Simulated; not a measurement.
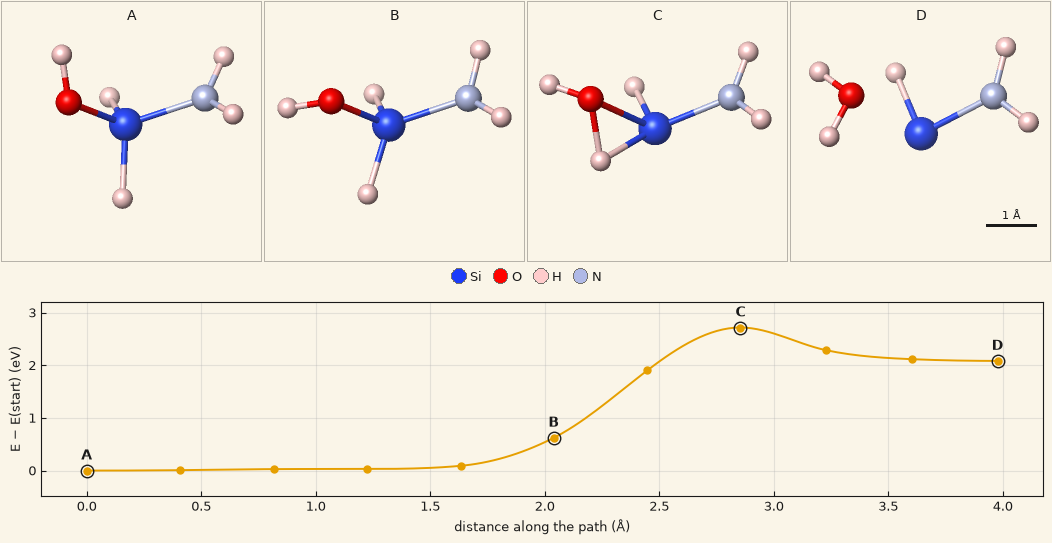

NEB run on SiNH5O. Images are numbered from 0 (start) to 10 (end). Frames A to D are images 0, 5, 7, 10. Style: ball-and-stick. Shown at a tilt.

These are results of RKS LDA/def2-SVP, not measurements. Run with 9 movable images; climbing image; force threshold 0.05 eV/Å; iteration limit 60; starting path through a guess of the saddle point.

**What happens along the path, and what is the barrier?**

The energy climbs by 2.72 eV to image 7 and then falls by 0.63 eV, so the end point sits at +2.08 eV. Breaking: H–Si (1.50 → 2.56 Å), O–Si (1.67 → 2.20 Å). Forming: H–O (2.47 → 0.98 Å). The band converged in 14 iterations, with a climbing image at the top.

Wall times: LDA/def2-SVP vibrational analysis, 28 s; LDA/def2-SVP path search (8 atoms), 1.8 min. They ran on one thread of Arm Neoverse V2. This isn't a like-for-like benchmark. The hosts were shared, and the program was a development build.
